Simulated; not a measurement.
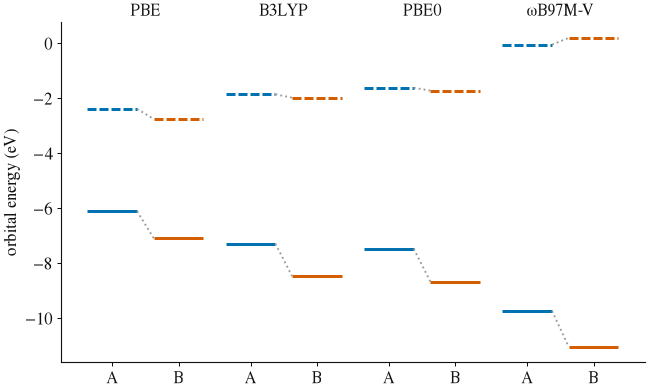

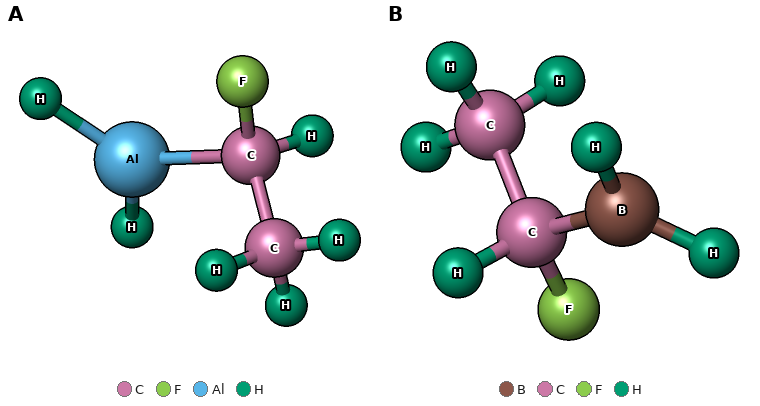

One change: A, C₂H₆AlF (SMILES C[C@H](F)[AlH2]), becomes B, C₂H₆BF (SMILES B[C@@H](C)F). AlH₂ on C is replaced by BH₂. HOMO (solid) and LUMO (dashed) computed in def2-TZVPP at PBE0-D4/def2-TZVP geometries, both minima by their frequencies, gas phase. Empty levels above zero depend strongly on the basis.

**What does the change do to HOMO and LUMO?**

PBE: the HOMO falls by 0.98 eV, the LUMO falls by 0.36 eV, and the separation goes from 3.72 to 4.34 eV. B3LYP: the HOMO falls by 1.18 eV, the LUMO falls by 0.13 eV, and the separation goes from 5.44 to 6.49 eV. PBE0: the HOMO falls by 1.19 eV, the LUMO falls by 0.10 eV, and the separation goes from 5.86 to 6.95 eV. ωB97M-V: the HOMO falls by 1.30 eV, the LUMO rises by 0.24 eV, and the separation goes from 9.69 to 11.24 eV.

**Do the functionals agree on the effect?**

Not on every direction; the HOMO shift lies between −1.30 and −0.98 eV and the LUMO shift between −0.36 and 0.24 eV, while the separations themselves differ by up to 6.9 eV between functionals.
